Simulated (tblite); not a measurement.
Geometry relaxation of C3H13FN2Si2 (part 1 of 4)

The run: geometry relaxation of C3H13FN2Si2. Method and program: GFN2-xTB geometry optimisation, gas phase (tblite 0.8.0).

It belongs to a series of runs on one base structure; here: H on Si replaced by NH2.

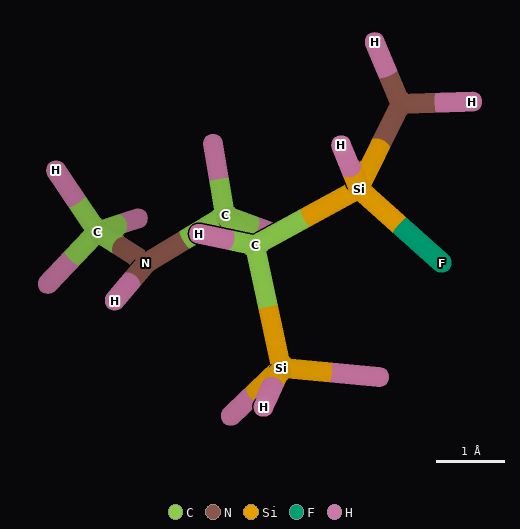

*The input geometry (stick view, seen at a tilt).*

Input
```
{"job": {"kind": "relax", "xc": "GFN2-xTB", "basis": "xTB"}, "charge": 0, "multiplicity": 1}
C      3.042300     0.463800     0.538500
N      1.874300    -0.162100    -0.005000
C      0.606500     0.387700     0.331800
C     -0.459200    -0.204400    -0.572000
Si    -0.523000    -2.054000    -0.318300
Si    -2.169100     0.425900    -0.199900
N     -2.259900     1.690600     1.039200
F     -3.208100    -0.825300     0.240900
H      3.298000     1.418000    -0.007400
H      3.916800    -0.207400     0.378400
H      3.012000     0.661300     1.627100
H      1.968500    -0.715500    -0.828200
H      0.431600     0.081100     1.412500
H      0.649000     1.470300     0.279600
H     -0.193200     0.005300    -1.640300
H     -1.584500    -2.331400     0.684800
H      0.765600    -2.607700     0.140500
H     -0.969200    -2.702500    -1.588300
H     -2.745900     1.000300    -1.427300
H     -2.221100     2.625400     0.578900
H     -3.240000     1.597600     1.488800
```

The first line tells a small driver script what to run in tblite; the rest is the geometry in Å.

Hardware: 1 CPU thread, shared host.

Command:
```bash
OMP_NUM_THREADS=1 python <driver script> task.json out
```

The program's output
```
step      E/eV     max force
  0    -737.84690    2.205
  1    -738.13647    1.178
  2    -738.27540    0.973
  3    -738.34938    0.964
  4    -738.44853    0.692
  5    -738.50169    0.588
  6    -738.54545    0.456
  7    -738.58213    0.605
  8    -738.62060    0.458
  9    -738.64848    0.388
 10    -738.66500    0.304
 11    -738.67523    0.241
 12    -738.68297    0.256
 13    -738.68971    0.225
 14    -738.69466    0.155
 15    -738.69818    0.141
 16    -738.70167    0.147
 17    -738.70572    0.177
 18    -738.70955    0.191
 19    -738.71359    0.189
 20    -738.71791    0.180
 21    -738.72219    0.153
 22    -738.72605    0.149
 23    -738.72940    0.140
 24    -738.73269    0.137
 25    -738.73624    0.134
 26    -738.73979    0.164
 27    -738.74353    0.184
 28    -738.74808    0.187
 29    -738.75358    0.176
 30    -738.75940    0.200
 31    -738.76476    0.173
 32    -738.76959    0.238
 33    -738.77452    0.232
 34    -738.77937    0.158
 35    -738.78302    0.205
 36    -738.78426    0.313
 37    -738.78777    0.103
 38    -738.79024    0.114
 39    -738.79407    0.146
 40    -738.79679    0.117
 41    -738.79910    0.130
 42    -738.80125    0.101
 43    -738.80385    0.109
 44    -738.80530    0.117
 45    -738.80722    0.096
 46    -738.80891    0.111
 47    -738.81046    0.093
 48    -738.81152    0.077
 49    -738.81238    0.076
 50    -738.81319    0.064
 51    -738.81405    0.073
 52    -738.81485    0.070
 53    -738.81559    0.062
 54    -738.81619    0.047
 55    -738.81665    0.050
 56    -738.81703    0.047
 57    -738.81742    0.055
 58    -738.81789    0.055
 59    -738.81840    0.047
 60    -738.81885    0.043
 61    -738.81927    0.050
 62    -738.81976    0.055
 63    -738.82045    0.059
 64    -738.82134    0.070
 65    -738.82229    0.080
 66    -738.82329    0.078
 67    -738.82460    0.085
 68    -738.82638    0.121
 69    -738.82884    0.137
 70    -738.83129    0.141
 71    -738.83363    0.095
 72    -738.83534    0.124
 73    -738.83707    0.100
 74    -738.83867    0.075
 75    -738.84007    0.062
 76    -738.84118    0.066
 77    -738.84258    0.094
 78    -738.84367    0.083
 79    -738.84466    0.086
 80    -738.84551    0.081
 81    -738.84685    0.088
 82    -738.84780    0.102
 83    -738.84965    0.119
 84    -738.85133    0.123
 85    -738.85260    0.077
 86    -738.85320    0.092
 87    -738.85376    0.062
 88    -738.85443    0.070
 89    -738.85588    0.098
 90    -738.85696    0.107
 91    -738.85808    0.081
 92    -738.85914    0.068
 93    -738.86039    0.084
 94    -738.86166    0.091
 95    -738.86261    0.103
 96    -738.86335    0.118
 97    -738.86440    0.098
 98    -738.86561    0.072
 99    -738.86647    0.088
100    -738.86742    0.097
101    -738.86825    0.064
102    -738.86890    0.050
103    -738.86942    0.053
104    -738.87013    0.077
105    -738.87125    0.083
106    -738.87285    0.100
107    -738.87455    0.107
108    -738.87611    0.090
109    -738.87794    0.069
110    -738.87938    0.065
111    -738.88049    0.061
112    -738.88140    0.061
113    -738.88201    0.054
114    -738.88275    0.057
115    -738.88364    0.060
116    -738.88441    0.052
117    -738.88491    0.046
118    -738.88526    0.045
119    -738.88560    0.046
120    -738.88601    0.041
121    -738.88628    0.061
122    -738.88656    0.041
123    -738.88689    0.036
124    -738.88738    0.048
125    -738.88799    0.063
126    -738.88865    0.082
127    -738.88931    0.072
128    -738.88993    0.048
129    -738.89053    0.049
130    -738.89119    0.068
131    -738.89201    0.073
132    -738.89298    0.076
133    -738.89392    0.077
134    -738.89458    0.042
135    -738.89491    0.076
136    -738.89540    0.055
137    -738.89578    0.028
138    -738.89612    0.032
139    -738.89642    0.032
140    -738.89675    0.030
141    -738.89704    0.034
142    -738.89729    0.034
143    -738.89753    0.031
144    -738.89777    0.030
145    -738.89803    0.032
146    -738.89830    0.039
147    -738.89854    0.030
148    -738.89875    0.029
149    -738.89895    0.029
150    -738.89915    0.036
151    -738.89938    0.040
152    -738.89962    0.037
153    -738.89986    0.043
154    -738.90008    0.036
155    -738.90040    0.040
156    -738.90084    0.052
157    -738.90144    0.063
158    -738.90208    0.061
159    -738.90259    0.061
160    -738.90291    0.035
161    -738.90317    0.032
162    -738.90336    0.034
163    -738.90354    0.035
164    -738.90373    0.034
165    -738.90395    0.034
166    -738.90414    0.031
167    -738.90433    0.030
168    -738.90454    0.037
169    -738.90477    0.048
170    -738.90502    0.043
171    -738.90526    0.041
172    -738.90552    0.042
173    -738.90585    0.052
174    -738.90628    0.064
175    -738.90672    0.062
176    -738.90708    0.045
177    -738.90736    0.039
178    -738.90756    0.051
179    -738.90779    0.052
180    -738.90809    0.024
181    -738.90831    0.039
182    -738.90858    0.046
183    -738.90887    0.042
184    -738.90911    0.025
185    -738.90925    0.024
186    -738.90933    0.042
187    -738.90943    0.036
188    -738.90961    0.028
189    -738.90980    0.035
190    -738.91006    0.039
191    -738.91033    0.048
192    -738.91060    0.036
193    -738.91083    0.032
194    -738.91107    0.045
195    -738.91133    0.042
196    -738.91162    0.073
197    -738.91190    0.034
198    -738.91221    0.043
199    -738.91251    0.041
200    -738.91320    0.059
201    -738.91413    0.087
202    -738.91477    0.147
203    -738.91557    0.105
204    -738.91629    0.074
205    -738.91699    0.099
206    -738.91745    0.057
207    -738.91797    0.057
208    -738.91845    0.055
209    -738.91877    0.040
210    -738.91903    0.051
211    -738.91931    0.033
212    -738.91953    0.045
213    -738.91985    0.049
214    -738.92001    0.037
215    -738.92017    0.029
216    -738.92031    0.029
217    -738.92045    0.027
218    -738.92058    0.034
219    -738.92073    0.026
220    -738.92087    0.027
221    -738.92098    0.027
222    -738.92109    0.026
223    -738.92123    0.024
224    -738.92137    0.026
225    -738.92149    0.021
226    -738.92158    0.020
227    -738.92163    0.021
228    -738.92168    0.013
229    -738.92172    0.016
230    -738.92176    0.014
231    -738.92178    0.009
```

Trajectory as extended XYZ (Å, eV, eV/Å), 39 of the 232 frames kept, from step=0 to step=231
```
21
Properties=species:S:1:pos:R:3:forces:R:3 step=0 energy=-737.84690
C     3.0423    0.4638    0.5385    1.1830   0.0190  -0.7420
N     1.8743   -0.1621   -0.0050    0.7550  -0.2970   0.9420
C     0.6065    0.3877    0.3318   -0.0120  -0.7250   0.7150
C    -0.4592   -0.2044   -0.5720    0.4280   0.3470  -0.4550
Si   -0.5230   -2.0540   -0.3183   -0.2890  -1.5760   0.1410
Si   -2.1691    0.4259   -0.1999   -1.4300   0.5700   0.2570
N    -2.2599    1.6906    1.0392   -2.0850  -0.2250  -0.3560
F    -3.2081   -0.8253    0.2409    0.7150   1.4980  -0.3470
H     3.2980    1.4180   -0.0074   -0.1880  -0.3340   0.5450
H     3.9168   -0.2074    0.3784   -0.4940   0.3040   0.0850
H     3.0120    0.6613    1.6271   -0.4590  -0.0870  -0.5850
H     1.9685   -0.7155   -0.8282    0.0950   0.2530  -0.3730
H     0.4316    0.0811    1.4125   -0.2780   0.5370  -0.7800
H     0.6490    1.4703    0.2796   -0.2090   0.5350   0.0110
H    -0.1932    0.0053   -1.6403   -0.1740   0.0560   0.7990
H    -1.5845   -2.3314    0.6848    0.6280  -0.2230  -0.1670
H     0.7656   -2.6077    0.1405   -0.2720   0.0510  -0.1240
H    -0.9692   -2.7025   -1.5883    0.2210   0.2020   0.3160
H    -2.7459    1.0003   -1.4273   -0.1530  -0.3650   0.0140
H    -2.2211    2.6254    0.5789   -0.0280  -0.9900   0.7910
H    -3.2400    1.5976    1.4888    2.0460   0.4480  -0.6880
21
Properties=species:S:1:pos:R:3:forces:R:3 step=6 energy=-738.54545
C     3.0891    0.4529    0.5057   -0.0570  -0.0540   0.1500
N     1.9114   -0.2769    0.0961   -0.0630   0.2350  -0.1690
C     0.6285    0.3677    0.3474   -0.0910  -0.1360   0.2410
C    -0.4621   -0.2304   -0.5325    0.0980   0.1230  -0.1410
Si   -0.5306   -2.1257   -0.3155   -0.0030  -0.0680   0.0530
Si   -2.1888    0.4839   -0.2768   -0.3800   0.1180   0.2230
N    -2.3441    1.6530    0.9771   -0.1140   0.2540   0.0910
F    -3.1934   -0.6760    0.2297   -0.1070   0.0270  -0.0290
H     3.2888    1.4299    0.0144   -0.2200  -0.3590  -0.1250
H     3.9513   -0.2074    0.3696   -0.0710   0.2220   0.0180
H     2.9620    0.6588    1.5648    0.1600   0.0310   0.2230
H     1.9883   -0.6015   -0.8609   -0.0350   0.2680  -0.1280
H     0.3723    0.1481    1.3856    0.0260   0.0690   0.2640
H     0.6367    1.4717    0.2652    0.2550  -0.1370  -0.2520
H    -0.2048    0.0200   -1.5647    0.1330  -0.1410  -0.1540
H    -1.5268   -2.4062    0.7109    0.0400  -0.1940   0.0570
H     0.7588   -2.6307    0.1281    0.0780  -0.1160  -0.0580
H    -0.9509   -2.7092   -1.5937    0.0250  -0.0210  -0.0130
H    -2.8079    0.9545   -1.5020   -0.0480  -0.0750  -0.3090
H    -2.1958    2.6002    0.6712    0.1740   0.1160   0.1750
H    -3.1910    1.6403    1.5344    0.2020  -0.1600  -0.1170
21
Properties=species:S:1:pos:R:3:forces:R:3 step=12 energy=-738.68297
C     3.0698    0.4387    0.5354   -0.0850  -0.0260  -0.0390
N     1.8983   -0.2969    0.1015   -0.1220  -0.0420  -0.0540
C     0.6176    0.3526    0.3699   -0.0490   0.0490  -0.0250
C    -0.4864   -0.2319   -0.5225    0.1770  -0.0590   0.0320
Si   -0.5275   -2.1472   -0.3047    0.0370   0.1500   0.0310
Si   -2.2297    0.5261   -0.3098    0.2050  -0.1540   0.0060
N    -2.3555    1.6845    0.9506    0.0140   0.0670   0.0460
F    -3.2367   -0.6191    0.2246   -0.0750  -0.0110   0.0030
H     3.2227    1.3788   -0.0127   -0.0680   0.1500   0.0420
H     3.9557   -0.1759    0.3773   -0.0500  -0.0850   0.0330
H     2.9847    0.6623    1.5969   -0.0290  -0.0060   0.0320
H     1.9776   -0.4683   -0.8979   -0.0300   0.0190   0.0200
H     0.3684    0.1933    1.4273    0.0860   0.0260  -0.1110
H     0.6929    1.4415    0.2064   -0.0560   0.0760   0.0030
H    -0.1748   -0.0153   -1.5567   -0.0820  -0.1000   0.1020
H    -1.4910   -2.4936    0.7342   -0.0340  -0.0580   0.0220
H     0.7721   -2.6722    0.0983    0.0310  -0.0170  -0.0710
H    -0.9361   -2.7178   -1.5923   -0.0250  -0.0240  -0.0230
H    -2.8305    0.9057   -1.5850    0.0220   0.0050  -0.0560
H    -2.1361    2.6462    0.7628    0.0940   0.0450   0.0560
H    -3.1643    1.6252    1.5507    0.0390  -0.0050  -0.0480
21
Properties=species:S:1:pos:R:3:forces:R:3 step=18 energy=-738.70955
C     3.0458    0.4384    0.5386    0.0070   0.0230   0.0350
N     1.8817   -0.2911    0.0894   -0.0300   0.0530  -0.0360
C     0.6190    0.3721    0.3652   -0.1120  -0.0360  -0.0600
C    -0.4739   -0.2439   -0.5046   -0.1820  -0.0470  -0.0320
Si   -0.5203   -2.1527   -0.2909    0.0020  -0.0250  -0.0050
Si   -2.2113    0.5171   -0.3065   -0.0320   0.0530  -0.0970
N    -2.3362    1.6952    0.9385    0.0630  -0.0480   0.0120
F    -3.2592   -0.5983    0.2205    0.0310   0.0240   0.0170
H     3.1791    1.3954    0.0127    0.0740   0.0470   0.0050
H     3.9223   -0.1867    0.3830    0.0810   0.0360  -0.0470
H     2.9644    0.6525    1.6026   -0.0860  -0.0530   0.0680
H     1.9619   -0.4374   -0.9140   -0.0010  -0.0060   0.0120
H     0.3900    0.2186    1.4244    0.0090   0.0650  -0.0010
H     0.6804    1.4640    0.1875   -0.0110  -0.0490  -0.0060
H    -0.1847   -0.0580   -1.5476    0.0240   0.0010   0.0350
H    -1.4859   -2.5308    0.7397    0.0310  -0.0060   0.0050
H     0.7888   -2.6877    0.0616    0.0300  -0.0170  -0.0100
H    -0.9404   -2.7164   -1.5832   -0.0220   0.0200   0.0300
H    -2.8040    0.8862   -1.5990    0.0880  -0.0120   0.0790
H    -2.0811    2.6580    0.8030    0.0610  -0.0800  -0.0190
H    -3.1453    1.6225    1.5334   -0.0220   0.0570   0.0140
21
Properties=species:S:1:pos:R:3:forces:R:3 step=24 energy=-738.73269
C     3.0191    0.4480    0.5507    0.0100   0.0170   0.0140
N     1.8593   -0.2654    0.0648    0.0940  -0.0200   0.0160
C     0.5917    0.3811    0.3489    0.1350   0.0220   0.0070
C    -0.4960   -0.2734   -0.4922    0.0240   0.0440   0.0000
Si   -0.5093   -2.1766   -0.2747   -0.0350  -0.0620  -0.0230
Si   -2.2077    0.5205   -0.3123   -0.0730  -0.0110  -0.0110
N    -2.2956    1.6828    0.9496    0.0260  -0.0330  -0.0280
F    -3.2744   -0.5659    0.2270   -0.0530  -0.0570   0.0040
H     3.1724    1.4279    0.0657   -0.0540  -0.0220   0.0710
H     3.9060   -0.1625    0.3724   -0.0490   0.0360   0.0670
H     2.8992    0.6089    1.6232    0.0790  -0.0160  -0.0330
H     1.9483   -0.4058   -0.9370   -0.0060   0.0350  -0.0350
H     0.3990    0.2732    1.4197   -0.0710  -0.0820   0.0120
H     0.6399    1.4673    0.1477   -0.0510   0.0520  -0.0940
H    -0.1953   -0.1046   -1.5321   -0.0110   0.0080  -0.0850
H    -1.4634   -2.5776    0.7583    0.0620   0.0060   0.0290
H     0.8188   -2.7103    0.0170   -0.0430   0.0180   0.0120
H    -0.9625   -2.7121   -1.5684   -0.0160  -0.0240   0.0230
H    -2.7541    0.8794   -1.6229   -0.0130   0.0540   0.0570
H    -1.9767    2.6279    0.8317    0.0540  -0.0330  -0.0030
H    -3.1275    1.6543    1.5171   -0.0080   0.0680   0.0010
21
Properties=species:S:1:pos:R:3:forces:R:3 step=30 energy=-738.75940
C     2.9988    0.4659    0.5808   -0.0490  -0.0340   0.0050
N     1.8560   -0.2341    0.0352   -0.0780   0.0300  -0.0180
C     0.5774    0.3933    0.3131   -0.0950  -0.0600  -0.0510
C    -0.5122   -0.3001   -0.5032    0.0630  -0.0570  -0.0510
Si   -0.5123   -2.2034   -0.2707    0.0250   0.0440   0.0300
Si   -2.2256    0.4941   -0.3072    0.1110  -0.0320   0.1020
N    -2.2445    1.6496    0.9631   -0.0580   0.0870   0.0380
F    -3.3196   -0.5672    0.2293    0.0260   0.0270  -0.0740
H     3.1366    1.4804    0.1706   -0.0080  -0.0430   0.0250
H     3.8988   -0.1194    0.3941   -0.0180   0.0300  -0.0690
H     2.8695    0.5474    1.6597   -0.0250   0.0290   0.0250
H     1.9459   -0.3440   -0.9731    0.1320   0.0670   0.0900
H     0.3772    0.2920    1.3870    0.0420   0.0840  -0.1240
H     0.5744    1.4747    0.0553    0.0930  -0.0970   0.1480
H    -0.2227   -0.1494   -1.5526   -0.0640   0.0110  -0.0010
H    -1.3968   -2.6233    0.8137   -0.0070   0.0360   0.0250
H     0.8278   -2.7245   -0.0236    0.0180   0.0070  -0.0150
H    -1.0129   -2.7357   -1.5449   -0.0360  -0.0600   0.0020
H    -2.7184    0.9223   -1.6104   -0.1560   0.0200  -0.0500
H    -1.8052    2.5476    0.8516    0.0530  -0.0710   0.0050
H    -3.1012    1.7508    1.4864    0.0310  -0.0180  -0.0410
21
Properties=species:S:1:pos:R:3:forces:R:3 step=36 energy=-738.78426
C     2.9558    0.4793    0.6300    0.0390   0.0300   0.0170
N     1.8485   -0.2088    0.0051    0.0070   0.0220  -0.0210
C     0.5555    0.3899    0.2553   -0.0730   0.0360   0.0320
C    -0.5294   -0.3415   -0.5326   -0.0320   0.0700  -0.0130
Si   -0.5105   -2.2407   -0.2605    0.0310   0.0970   0.0060
Si   -2.2278    0.4796   -0.3031   -0.0310   0.0140  -0.0650
N    -2.1945    1.6304    0.9694    0.0510   0.1510   0.0620
F    -3.3648   -0.5513    0.1959    0.0410  -0.0070  -0.0020
H     3.0749    1.5220    0.2988   -0.0500   0.0640  -0.0100
H     3.8696   -0.0586    0.3926    0.0940  -0.0430   0.0190
H     2.8253    0.4849    1.7119   -0.0670  -0.0560   0.0010
H     2.0038   -0.2303   -0.9990    0.0010  -0.0660  -0.0290
H     0.3567    0.3361    1.3278    0.0080  -0.1180   0.0610
H     0.5424    1.4671   -0.0063    0.0410   0.0140  -0.0690
H    -0.2787   -0.2020   -1.5931    0.0230  -0.0290   0.0310
H    -1.3140   -2.6600    0.8884   -0.0160   0.0760  -0.0100
H     0.8490   -2.7407   -0.0827    0.0230   0.0070  -0.0330
H    -1.0824   -2.7930   -1.4978   -0.0200  -0.0530   0.0480
H    -2.7472    0.9610   -1.5845   -0.0570  -0.0210   0.0000
H    -1.5806    2.4309    0.9006   -0.2250  -0.1940   0.0970
H    -3.0606    1.8628    1.4381    0.2120   0.0050  -0.1230
```

Cost: the GFN2-xTB geometry optimisation behind this (21 atoms in its input) took 3.6 s (wall time) on one thread of Arm Neoverse N1, with a peak memory of 0.18 GiB. The machine was shared with other jobs.
